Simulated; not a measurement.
## Geometry relaxation, with input and output: C₂H₄Si

- system: C₂H₄Si
- method: BHLYP/aug-cc-pVDZ, RKS

The geometry comes from this level: PBE0-D4/def2-TZVP. Figures and captions count atoms from 1; the log counts them from 0 in places.

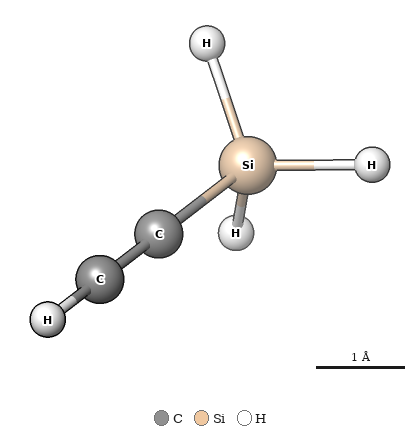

The starting structure (ball-and-stick view, seen at a tilt). Bond lengths as drawn: C–C 1.21 Å, C–H 1.07 Å, C–Si 1.82 Å and H–Si 1.48 Å.

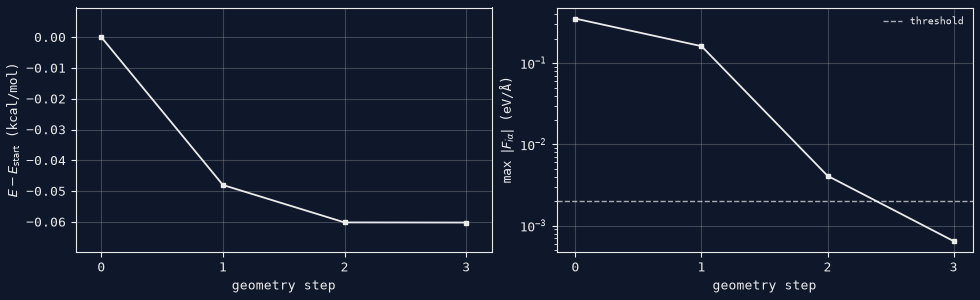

Progress of the relaxation, step by step (the first geometry is step 0 here and step 1 in the log). The energy falls by 0.06 kcal/mol in 3 geometry steps. Largest force component: 0.35 eV/Å at the start, 0.00065 eV/Å at the end. The atom that moves furthest after the best rigid fit is Si3 (0.009 Å). Largest moves by element: Si 0.009 Å, C 0.007 Å, H 0.006 Å. Distances before and after: C2–Si3 1.823 → 1.838 Å. (Atoms are counted from 1 in the order of the input.)

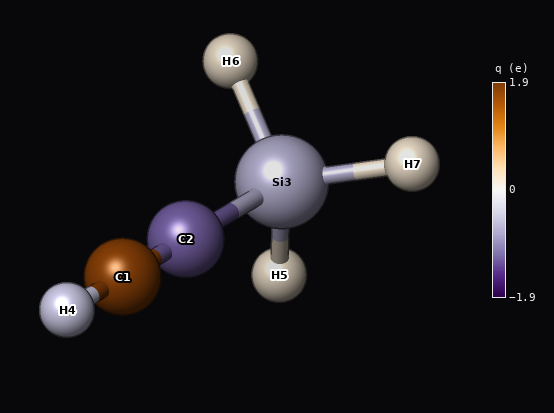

Mulliken charges, as the colour of each atom (ball-and-stick view, seen at a tilt; atoms are numbered from 1 in the order of the input). By element: C −1.23 to +1.83, Si −0.64 and H −0.55 to +0.19 e.

These pictures come from the run below.

## The input
```yaml
crystal:
  periodic: [false, false, false]
  atoms:
    - {symbol: C, position_ang: [-0.580700, -1.871400, 0.172200]}
    - {symbol: C, position_ang: [-0.218500, -0.726500, 0.062400]}
    - {symbol: Si, position_ang: [0.329800, 1.004300, -0.103800]}
    - {symbol: H, position_ang: [-0.901000, -2.883500, 0.269300]}
    - {symbol: H, position_ang: [-0.094500, 1.528300, -1.425000]}
    - {symbol: H, position_ang: [-0.281700, 1.818100, 0.974900]}
    - {symbol: H, position_ang: [1.807900, 1.062900, 0.004400]}
basis:
  gaussian:
    orbitals: aug-cc-pVDZ
magnetization:
  spin_polarized: false
  initial_magnetization: 0
hamiltonian:
  xc: {name: BHLYP, parameters: {a: 0.5}}
relax:
  f_tol: 0.002
```

Command:
```bash
dft run molecule.yaml --threads 1 --pin off --max-ram 3480MiB --events-out events.jsonl --progress --plain --runs-dir runs
```

## What the program printed
```
The last accepted step is kept in runs//last_step.txt (removed where the run ends without a failure and the disk answers)
Functional definition: BHLYP
  name "BHLYP"
  parameter a = 0.5
  exchange = (1 - a)*b88_x + a*exact_x
  correlation = lyp_c
1158 factors; integrals over basis functions are off by at most 3.2e-4 eV
mean field evaluation 1: about -10010.1787 eV, gradient 3.4e1 eV
mean field evaluation 2: about -10011.3353 eV, gradient 2.7e1 eV
mean field evaluation 4: about -10013.4843 eV, gradient 3.1e0 eV
mean field evaluation 8: about -10013.5072 eV, gradient 2.8e-2 eV
mean field -10013.50716533 eV, -367.9896009268 hartree, gradient 6.7e-5 eV, S^2 0.000000; 0 other end points of the search recorded, 0 dependent functions left out
the calculation of the forces begins
reference -10013.50737182 eV, -367.9896085154 hartree; 15, 15 occupied and 94, 94 virtual orbitals, 1158 factors
relax step   1: F+E_penalty+E_count = -10013.50716533 eV  Δ(F+E_penalty+E_count) = +0.000e0 eV  max|allowed force component| = 3.534e-1 eV/Å  Δτ_max = 0.0000 Å  (25 SCF iters, accepted)
these checks for a lower state are left out or cut short: starts, cluster_reference, orbital_swaps, neighbouring_geometries, increment
1158 factors; integrals over basis functions are off by at most 3.2e-4 eV
mean field evaluation 16: about -10013.5092 eV, gradient 3.7e-4 eV
mean field -10013.50924821 eV, -367.9896774714 hartree, gradient 1.6e-5 eV, S^2 0.000000; 0 other end points of the search recorded, 0 dependent functions left out
the calculation of the forces begins
reference -10013.50945442 eV, -367.9896850496 hartree; 15, 15 occupied and 94, 94 virtual orbitals, 1158 factors
relax step   2: F+E_penalty+E_count = -10013.50924821 eV  Δ(F+E_penalty+E_count) = -2.083e-3 eV  max|allowed force component| = 1.620e-1 eV/Å  Δτ_max = 0.0045 Å  (24 SCF iters, accepted)
these checks for a lower state are left out or cut short: starts, cluster_reference, orbital_swaps, neighbouring_geometries, increment
1158 factors; integrals over basis functions are off by at most 3.2e-4 eV
mean field -10013.50977523 eV, -367.9896968390 hartree, gradient 1.1e-5 eV, S^2 0.000000; 0 other end points of the search recorded, 0 dependent functions left out
the calculation of the forces begins
reference -10013.50998131 eV, -367.9897044123 hartree; 15, 15 occupied and 94, 94 virtual orbitals, 1158 factors
relax step   3: F+E_penalty+E_count = -10013.50977523 eV  Δ(F+E_penalty+E_count) = -5.270e-4 eV  max|allowed force component| = 4.115e-3 eV/Å  Δτ_max = 0.0044 Å  (25 SCF iters, accepted)
these checks for a lower state are left out or cut short: starts, cluster_reference, orbital_swaps, neighbouring_geometries, increment
1158 factors; integrals over basis functions are off by at most 3.2e-4 eV
mean field -10013.50977692 eV, -367.9896969011 hartree, gradient 2.0e-5 eV, S^2 0.000000; 0 other end points of the search recorded, 0 dependent functions left out
the calculation of the forces begins
reference -10013.50998297 eV, -367.9897044734 hartree; 15, 15 occupied and 94, 94 virtual orbitals, 1158 factors
relax step   4: F+E_penalty+E_count = -10013.50977692 eV  Δ(F+E_penalty+E_count) = -1.688e-6 eV  max|allowed force component| = 6.468e-4 eV/Å  Δτ_max = 0.0005 Å  (20 SCF iters, accepted)
1158 factors; integrals over basis functions are off by at most 3.2e-4 eV
mean field evaluation 32: about -10010.1861 eV, gradient 3.4e1 eV
mean field -10013.50977692 eV, -367.9896969011 hartree, gradient 2.0e-5 eV, S^2 0.000000; 1 other end points of the search recorded, 0 dependent functions left out
the calculation of the forces begins
reference -10013.50998297 eV, -367.9897044734 hartree; 15, 15 occupied and 94, 94 virtual orbitals, 1158 factors
Total energy: -10013.50998297 eV, -367.9897044734 hartree
Atom 0 at    -0.582814    -1.878059     0.172840 Å, force    -0.000199     0.000454     0.000057 eV/Å
Atom 1 at    -0.220307    -0.732612     0.062933 Å, force     0.000594     0.000603    -0.000181 eV/Å
Atom 2 at     0.332366     1.012419    -0.104629 Å, force     0.000114     0.000647    -0.000022 eV/Å
Atom 3 at    -0.902819    -2.888926     0.269861 Å, force    -0.000002    -0.000196     0.000001 eV/Å
Atom 4 at    -0.093194     1.531609    -1.424794 Å, force    -0.000290    -0.000492    -0.000181 eV/Å
Atom 5 at    -0.280362     1.821265     0.974178 Å, force    -0.000338    -0.000445     0.000254 eV/Å
Atom 6 at     1.808429     1.066504     0.004010 Å, force     0.000121    -0.000572     0.000072 eV/Å
Dipole moment:    -0.016491    -0.052192     0.004998 e Å
```

## Trajectory as extended XYZ (Å, eV, eV/Å), 4 frames, from step=1 to step=4
```
7
Properties=species:S:1:pos:R:3:forces:R:3 step=1 energy=-10013.50717
C    -0.5807   -1.8714    0.1722   -0.0369  -0.1151   0.0112
C    -0.2185   -0.7265    0.0624   -0.0769  -0.2454   0.0234
Si    0.3298    1.0043   -0.1038    0.1113   0.3534  -0.0360
H    -0.9010   -2.8835    0.2693    0.0156   0.0492  -0.0047
H    -0.0945    1.5283   -1.4250    0.0087  -0.0158   0.0309
H    -0.2817    1.8181    0.9749    0.0121  -0.0213  -0.0228
H     1.8079    1.0629    0.0044   -0.0339  -0.0050  -0.0020
7
Properties=species:S:1:pos:R:3:forces:R:3 step=2 energy=-10013.50925
C    -0.5820   -1.8756    0.1726   -0.0014  -0.0030   0.0004
C    -0.2196   -0.7301    0.0627   -0.0445  -0.1425   0.0135
Si    0.3311    1.0084   -0.1042    0.0511   0.1620  -0.0160
H    -0.9020   -2.8867    0.2696    0.0027   0.0083  -0.0008
H    -0.0934    1.5306   -1.4245    0.0012  -0.0087   0.0094
H    -0.2805    1.8202    0.9741    0.0022  -0.0104  -0.0063
H     1.8078    1.0655    0.0041   -0.0111  -0.0056  -0.0002
7
Properties=species:S:1:pos:R:3:forces:R:3 step=3 energy=-10013.50978
C    -0.5827   -1.8777    0.1728   -0.0017  -0.0041   0.0005
C    -0.2202   -0.7323    0.0629    0.0016   0.0034  -0.0005
Si    0.3324    1.0126   -0.1046   -0.0007  -0.0015   0.0003
H    -0.9027   -2.8885    0.2698   -0.0007  -0.0024   0.0002
H    -0.0934    1.5312   -1.4250    0.0008   0.0015   0.0005
H    -0.2806    1.8209    0.9744    0.0010   0.0013  -0.0008
H     1.8085    1.0660    0.0041   -0.0003   0.0018  -0.0002
7
Properties=species:S:1:pos:R:3:forces:R:3 step=4 energy=-10013.50978
C    -0.5828   -1.8781    0.1728   -0.0002   0.0005   0.0001
C    -0.2203   -0.7326    0.0629    0.0006   0.0006  -0.0002
Si    0.3324    1.0124   -0.1046    0.0001   0.0006   0.0000
H    -0.9028   -2.8889    0.2699    0.0000  -0.0002   0.0000
H    -0.0932    1.5316   -1.4248   -0.0003  -0.0005  -0.0002
H    -0.2804    1.8213    0.9742   -0.0003  -0.0004   0.0003
H     1.8084    1.0665    0.0040    0.0001  -0.0006   0.0001
```

## Results in brief

| quantity | value |
| --- | --- |
| outcome | converged |
| total energy | −367.989704 hartree |
| basis functions | 109 |
| largest force | 0.001 eV/Å |
| SCF solution under orbital rotations | stable |
| dipole moment | 0.26 D |
| hardware | 1 thread of Arm Neoverse V1, 24 GiB of memory available, shared host |
| wall time | 21 s |
| peak memory | 0.2 GiB |
